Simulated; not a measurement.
CH₃AlOSi

```xyz
7

C     0.4814    0.6773   -0.3294
Al    0.2674   -0.5854    1.1410
O    -1.1237    0.3603    1.6857
Si   -1.0764    1.5386    0.4692
H     1.3816    1.3130   -0.3557
H     0.3236    0.3257   -1.3620
H     0.8148   -1.8917    1.8441
```

Geometry: PBE0-D3(BJ)/pcseg-1.

Level of theory: isolated molecule in a Gaussian basis; Kohn-Sham density functional theory, functional PBE0.

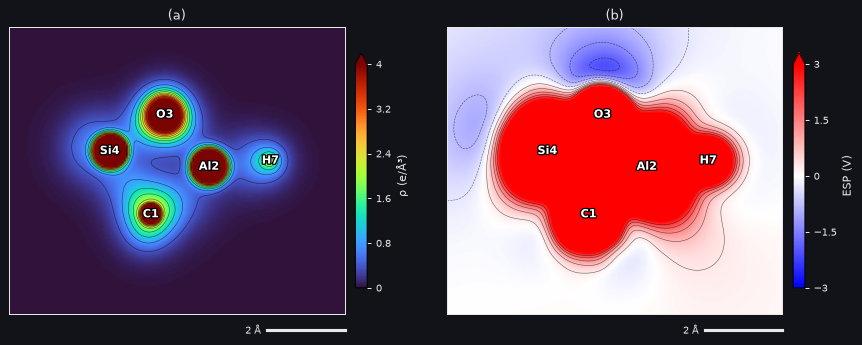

Figure 1. (a) total electron density; (b) electrostatic potential on the plane of atoms C1, Si4 and O3.

Describe what can be read from this map.

Answer. The plane passes through C, Al, O, Si and H nuclei.
Si–O (1.69 Å): the density is about 1.1 e/Å³ at the midpoint.
Al–O (1.77 Å): ρ is about 0.8 e/Å³ halfway.
C–Al (1.95 Å): the density is about 0.69 e/Å³ at the midpoint.
C–Si (1.95 Å): ρ at the midpoint is about 0.84 e/Å³.
Al–Si (2.60 Å): ρ is about 0.39 e/Å³ halfway, with its minimum of 0.34 e/Å³ about 0.9 Å from Al.
In this plane, outside the dense part of the molecule, the potential is most negative (−2.1 V) near O3.

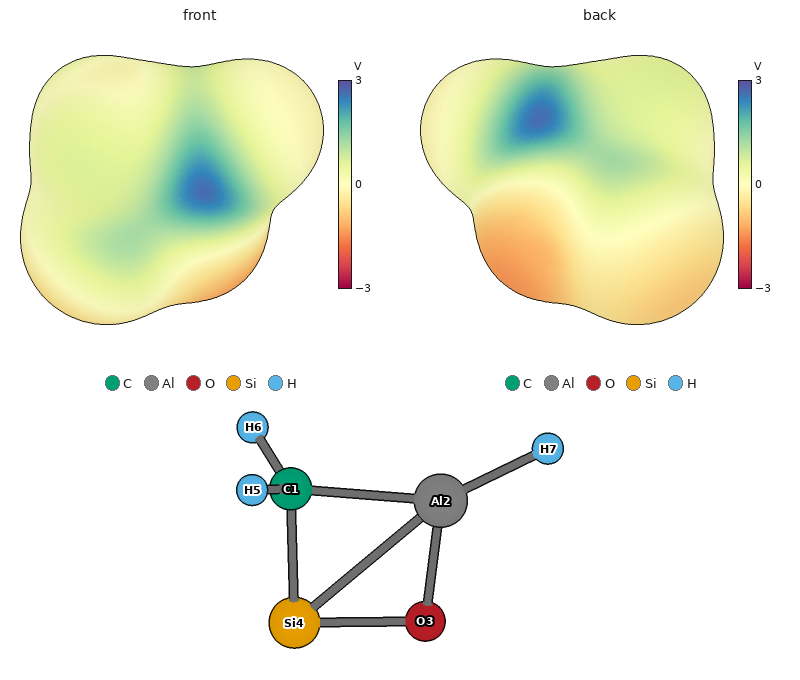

Figure 2. The electrostatic potential painted on the density surface at 0.001 e/bohr³, seen from the front and from behind; red is negative and blue positive. The bare structure is drawn below in the same view.

Describe the electrostatic potential map.

Answer. The most negative region (about −1.4 V) lies over O3, the most positive (about +2.6 V) over Al2. O3 is a likely acceptor of a hydrogen bond.

What dipole moment does the calculation give?

Answer. Its dipole moment is 2.21 D.

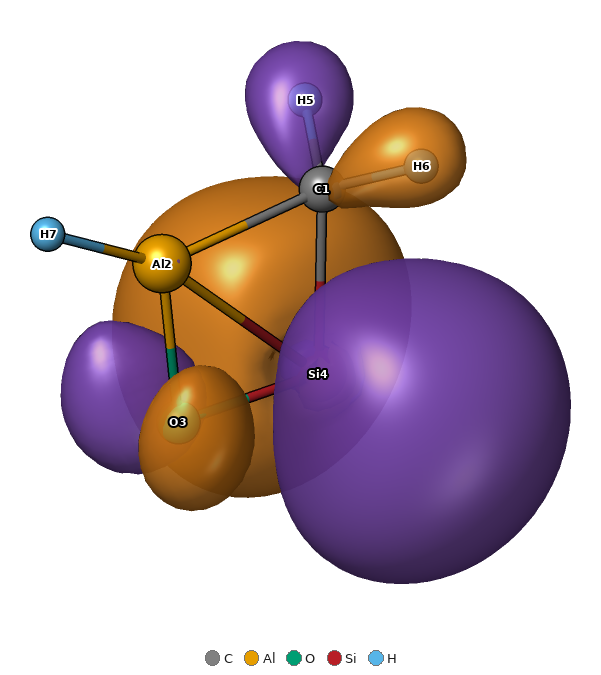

Figure 3. One frontier orbital at ±0.08 Å⁻³ᐟ² (orange and purple are the two phases), seen at an oblique angle.

Which orbital is it: HOMO or LUMO?

Answer. The LUMO, at −1.79 eV. Its weight (Hirshfeld) is mainly on Si4 (about 75 %) and O3 (about 10 %).

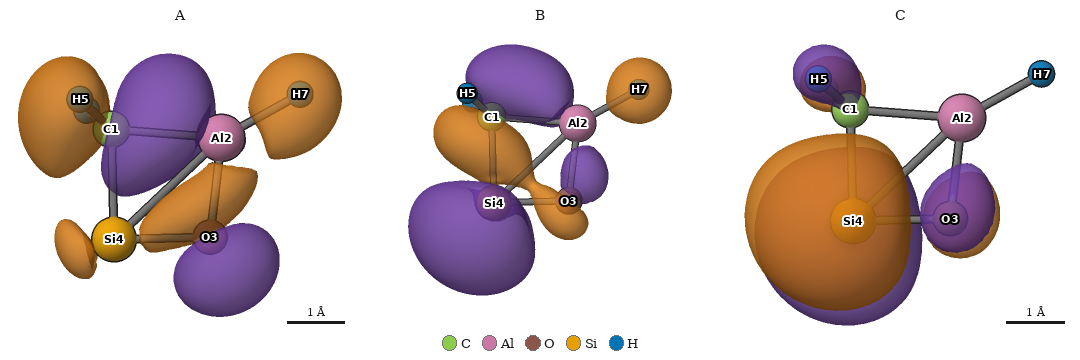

Figure 4. Three frontier orbitals at ±0.08 Å⁻³ᐟ² (orange and purple are the two phases), in no order.

Which picture is the HOMO−1, the HOMO and the LUMO?

Answer. A is the HOMO−1 (−8.28 eV). Its weight (Hirshfeld) is mainly on C1 (about 35 %), O3 (about 30 %) and Al2 (about 15 %). B is the HOMO (−6.09 eV). It lies mainly on Si4 (about 55 %), C1 (about 25 %) and Al2 (about 10 %). C is the LUMO (−1.79 eV). It lies mainly on Si4 (about 75 %) and O3 (about 10 %).

What is the HOMO–LUMO gap?

Answer. 4.30 eV between the orbital energies.

Run time: the run behind this (7 atoms in its input) took 6 s (wall time) on 2 threads of Arm Neoverse V1. Launch command: `dft run input.yaml --threads 2 --pin off --max-ram 4350MiB --events-out events.jsonl --progress --plain --runs-dir runs`. The host was shared with other jobs. The program was a development build.
